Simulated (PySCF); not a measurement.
**Geometry relaxation of SiPH5**

SiPH5, computed with RKS PBE0-D4/def2-TZVP, density fitting (PySCF 2.14.0).

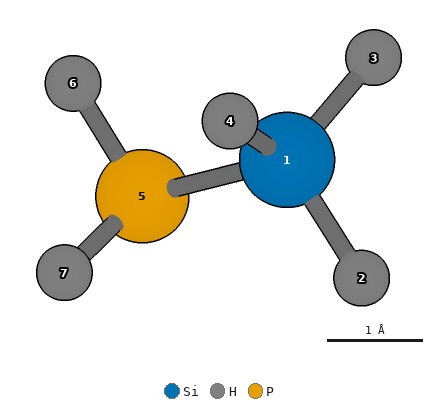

The starting structure (ball-and-stick view, seen at a tilt; atoms are numbered from 1 in the order of the input). Bond lengths as drawn: H–P 1.42 Å, H–Si 1.49 Å and P–Si 2.26 Å.

## The input
```python
import json, numpy as np
from pyscf import gto, scf, dft, mp, cc
EV, BOHR = 27.211386245988, 0.529177210903
mol = gto.M(atom="""
Si -0.504315 1.051295 0.192316
H -1.199669 0.534235 -1.014284
H -1.464458 1.089894 1.325898
H -0.024737 2.431926 -0.080032
P 1.147009 -0.389731 0.724769
H 1.760316 0.508493 1.639487
H 1.972564 0.013167 -0.359288
""", basis="def2-tzvp", charge=0, spin=0, max_memory=7225, verbose=0)
def mean_field(mol, dm=None):
    mf = dft.RKS(mol, xc="pbe0").density_fit()
    mf.conv_tol = 1e-9; mf.grids.level = 4
    mf.kernel(dm0=dm)
    if not mf.converged: mf = mf.newton().run(mf.mo_coeff, mf.mo_occ)
    assert mf.converged
    return mf
def d4(mol):
    from pyscf.dispersion.dftd4 import DFTD4Dispersion
    real = gto.M(atom=[(mol.atom_pure_symbol(i), mol.atom_coord(i)) for i in range(7)], unit='B', charge=mol.charge, spin=None, basis='def2-svp', verbose=0)
    r = DFTD4Dispersion(real, xc="pbe0", atm=True).get_dispersion(grad=True); return r["energy"], r["gradient"]
def energy_and_gradient(mol, dm=None):
    mf = mean_field(mol, dm); e, g = d4(mol)
    return mf, (mf.e_tot + e) * EV, (mf.nuc_grad_method().kernel()[:7] + g) * EV / BOHR
out = {}
# rational-function steps on a BFGS-updated Hessian; the first Hessian (eV/A^2) comes from GFN2-xTB
H = np.load("h0.npy"); x = mol.atom_coords(unit="A").ravel(); dm = old = None; trust = 0.2; steps = []
for it in range(90):
    mol.set_geom_(x.reshape(-1, 3), unit="A"); mf, e, g = energy_and_gradient(mol, dm); g = g.ravel(); dm = mf.make_rdm1()
    print(f"relax step {it + 1}: E = {e:.6f} eV, largest force component {abs(g).max():.4f} eV/A", flush=True); steps.append([e, x.reshape(-1, 3).tolist(), (-g).reshape(-1, 3).tolist()])
    if abs(g).max() < 0.008: out['converged'] = True; break
    if old is not None:
        s, z = x - old[0], g - old[1]
        if s @ z > 1e-8: H = H + np.outer(z, z) / (s @ z) - np.outer(H @ s, H @ s) / (s @ H @ s)
        trust = max(0.03, trust / 2) if e > old[2] + 1e-4 else min(0.35, trust * 1.3)
    w, V = np.linalg.eigh(H); w = np.maximum(abs(w), 0.08); f = V.T @ g; M = np.diag(np.append(w, 0.0)); M[-1, :-1] = M[:-1, -1] = f
    dx = V @ (-f / (w - np.linalg.eigvalsh(M)[0])); big = np.linalg.norm(dx.reshape(-1, 3), axis=1).max(); dx *= min(1, trust / big)
    old = (x, g, e); x = x + dx
out.update(energy=e, forces=steps[-1][2], positions=steps[-1][1], steps=steps)
out['s2'] = mf.spin_square()[0]; out['nelec'] = mol.nelec
print(f"Total energy {out['energy']:.6f} eV, <S^2> {out['s2']:.4f}")
json.dump(out, open("out.json", "w"), default=float)
```

Launch command:
```bash
OMP_NUM_THREADS=4 python run.py
```

## What the program printed
```
relax step 1: E = -17241.339540 eV, largest force component 0.0215 eV/A
relax step 2: E = -17241.339589 eV, largest force component 0.0055 eV/A
Total energy -17241.339589 eV, <S^2> 0.0000
```

## Trajectory as extended XYZ (Å, eV, eV/Å), 2 frames, from step=1 to step=2
```
7
Properties=species:S:1:pos:R:3:forces:R:3 step=1 energy=-17241.33954
Si   -0.5043    1.0513    0.1923    0.0215   0.0123   0.0152
H    -1.1997    0.5342   -1.0143   -0.0052  -0.0062  -0.0055
H    -1.4645    1.0899    1.3259   -0.0038  -0.0013  -0.0023
H    -0.0247    2.4319   -0.0800   -0.0068  -0.0010  -0.0039
P     1.1470   -0.3897    0.7248   -0.0069  -0.0067  -0.0005
H     1.7603    0.5085    1.6395   -0.0012  -0.0011  -0.0048
H     1.9726    0.0132   -0.3593    0.0024   0.0040   0.0018
7
Properties=species:S:1:pos:R:3:forces:R:3 step=2 energy=-17241.33959
Si   -0.5027    1.0528    0.1931   -0.0055  -0.0039  -0.0039
H    -1.1992    0.5326   -1.0124    0.0011   0.0010   0.0021
H    -1.4641    1.0909    1.3258    0.0013   0.0004   0.0007
H    -0.0274    2.4340   -0.0826    0.0020   0.0004  -0.0003
P     1.1466   -0.3907    0.7235   -0.0009   0.0021  -0.0014
H     1.7600    0.5051    1.6402    0.0020  -0.0009   0.0015
H     1.9738    0.0148   -0.3585    0.0001   0.0008   0.0012
```

## Key numbers

```json
{"quantity": "outcome", "value": "converged"}
{"quantity": "total energy", "value": "−17241.3396 eV"}
{"quantity": "largest force (length of the vector) at the end", "value": "0.008 eV/Å"}
{"quantity": "hardware", "value": "4 threads of Oxide Virtual Turin-like, 27 GiB of memory available, shared host"}
{"quantity": "wall time", "value": "8.6 s (CPU time 27 s)"}
{"quantity": "peak memory", "value": "0.99 GiB"}
```
